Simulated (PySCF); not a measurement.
NMR shielding calculation, with input and output: C$_{4}$H$_{5}$BCl$_{2}$

C$_{4}$H$_{5}$BCl$_{2}$, SMILES CCC#CB(Cl)Cl, computed with GIAO PBE0/cc-pVTZ NMR shielding, non-relativistic, gas phase (PySCF 2.14.0).

The geometry comes from this level: PBE0-D3(BJ)/def2-SVP. Figures and captions count atoms from 1; the log counts them from 0 in places.

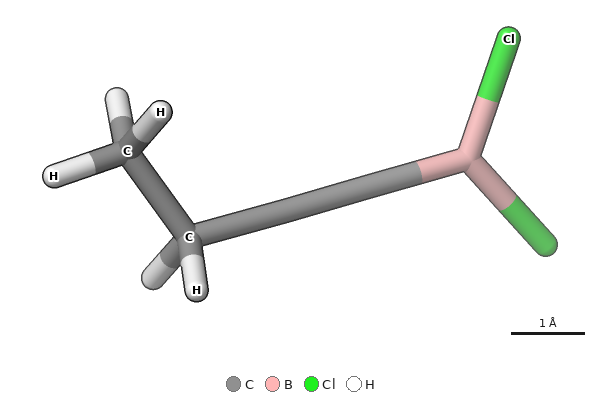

Fig. 1: The structure (stick view, seen at a tilt). Bond lengths as drawn: B–C 1.50 Å, B–Cl 1.75 Å, C–C 1.22 to 1.53 Å and C–H 1.10 Å.

The input:
```
{"job": {"kind": "nmr", "xc": "PBE0", "basis": "cc-pVTZ", "pop": true}, "charge": 0, "multiplicity": 1}
C     -2.055059     0.237508     0.168319
C     -0.990084    -0.832129     0.400968
C      0.371059    -0.358524     0.221417
C      1.508855     0.056806     0.067699
B      2.914722     0.559712    -0.118409
Cl     3.228394     2.265046    -0.372737
Cl     4.270749    -0.551631    -0.085562
H     -1.925152     1.080081     0.862686
H     -1.998068     0.633586    -0.855841
H     -3.059828    -0.182798     0.319654
H     -1.148688    -1.690869    -0.274563
H     -1.073523    -1.243484     1.422471
```

The first line tells a small driver script what to run in PySCF; the rest is the geometry in Å.

Run on 1 CPU thread, shared host.

Launched with:
```bash
OMP_NUM_THREADS=1 python <driver script> task.json out
```

Log:
```
coarse grid: 11784 points
cycle   1  E = -1100.2405470739  dE =  7.744e-01  |g| = 4.160e-01  |ddm| = 7.195e+00
cycle   2  E = -1100.2370512924  dE =  3.496e-03  |g| = 4.445e-01  |ddm| = 1.495e+00
cycle   3  E = -1100.2843695096  dE = -4.732e-02  |g| = 7.897e-02  |ddm| = 7.500e-01
cycle   4  E = -1100.2850010359  dE = -6.315e-04  |g| = 5.971e-02  |ddm| = 1.707e-01
cycle   5  E = -1100.2858515669  dE = -8.505e-04  |g| = 1.516e-02  |ddm| = 8.756e-02
cycle   6  E = -1100.2859133022  dE = -6.174e-05  |g| = 2.432e-03  |ddm| = 2.291e-02
cycle   7  E = -1100.2859147759  dE = -1.474e-06  |g| = 8.784e-04  |ddm| = 5.559e-03
final grid: 106392 points
cycle   8  E = -1100.2979901324  dE = -5.654e-05  |g| = 6.692e-03  |ddm| = 1.526e-01
cycle   9  E = -1100.2979867081  dE =  3.424e-06  |g| = 7.532e-03  |ddm| = 2.697e-02
cycle  10  E = -1100.2980009699  dE = -1.426e-05  |g| = 1.587e-03  |ddm| = 1.388e-02
cycle  11  E = -1100.2980015325  dE = -5.625e-07  |g| = 5.756e-04  |ddm| = 2.515e-03
cycle  12  E = -1100.2980016102  dE = -7.775e-08  |g| = 1.154e-04  |ddm| = 7.757e-04
cycle  13  E = -1100.2980016131  dE = -2.868e-09  |g| = 3.510e-05  |ddm| = 2.105e-04
cycle  14  E = -1100.2980016134  dE = -3.336e-10  |g| = 6.548e-06  |ddm| = 6.559e-05
```

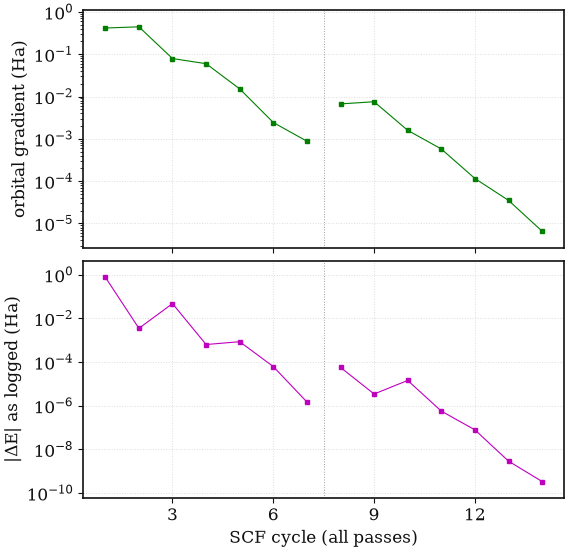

Fig. 2: Convergence of the self-consistent field: orbital gradient and size of the energy change against the SCF cycle. The dotted line marks the change from a coarse to the final integration grid. The first 7 cycles use a coarse grid, the final grid takes over at cycle 8, and the field converges after 14 cycles in all.

```
converged SCF energy = -1100.2980016134

GIAO shielding tensors (ppm)
atom      isotropic    diamagn.    paramagn.     s11        s22        s33       span
  0 C      172.967     242.156     -69.188    161.492    168.913    188.497     27.005
  1 C      170.492     243.891     -73.399    160.157    168.665    182.655     22.498
  2 C       58.679     253.612    -194.933    -20.621     -3.521    200.179    220.800
  3 C       97.485     268.739    -171.254     12.097     13.614    266.744    254.647
  4 B       60.820     197.960    -137.140     42.230     45.571     94.660     52.430
  5 Cl     680.459    1146.548    -466.090    378.519    795.078    867.780    489.261
  6 Cl     681.395    1145.486    -464.091    378.711    798.415    867.059    488.348
  7 H       30.064      29.215       0.849     26.370     28.492     35.330      8.960
  8 H       30.078      29.383       0.696     26.404     28.505     35.325      8.921
  9 H       30.255      28.555       1.700     25.820     27.533     37.412     11.592
 10 H       28.772      29.192      -0.421     23.479     28.291     34.546     11.067
 11 H       28.775      28.913      -0.138     23.591     28.237     34.497     10.906
```

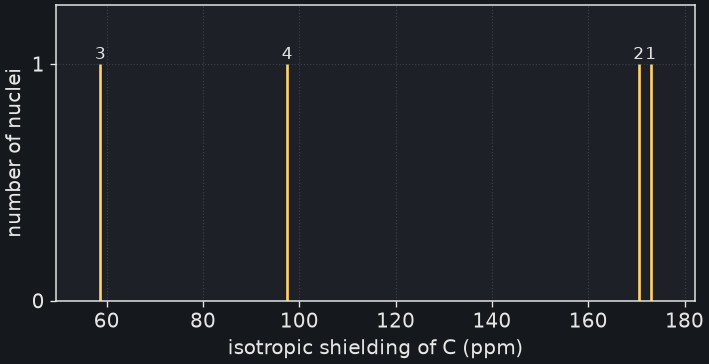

Fig. 3: Isotropic shieldings of the carbon nuclei in this fixed geometry, labelled by atom number; shielding grows to the right, so chemical shift grows to the left. The least shielded is C3 (58.7 ppm), the most shielded C1 (173.0 ppm).

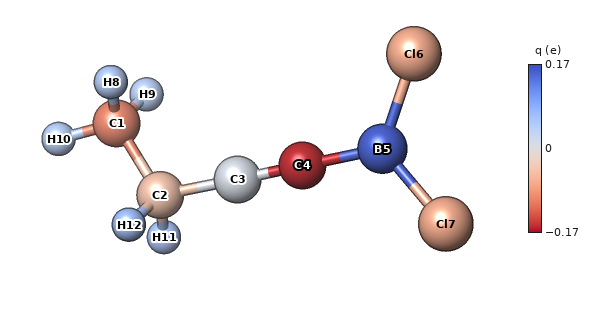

Fig. 4: Hirshfeld charges, as the colour of each atom (ball-and-stick view, seen at a tilt; atoms are numbered from 1 in the order of the input). By element: C −0.16 to +0.01, B +0.15, Cl −0.06 and H +0.05 to +0.07 e.

Results in brief:

| quantity | value |
| --- | --- |
| outcome | converged |
| total energy | −1100.298002 hartree |
| HOMO | −7.96 eV |
| LUMO | −1.95 eV |
| dipole moment | 3.28 D |
| isotropic shielding, C | 58.7 to 173.0 ppm |
| isotropic shielding, B | 60.8 ppm |
| isotropic shielding, Cl | 680.5 to 681.4 ppm |
| isotropic shielding, H | 28.8 to 30.3 ppm |
| wall time | 67 s |
| peak memory | 1.1 GiB |

Hardware: one thread of Arm Neoverse N1. The machine was shared with other jobs.
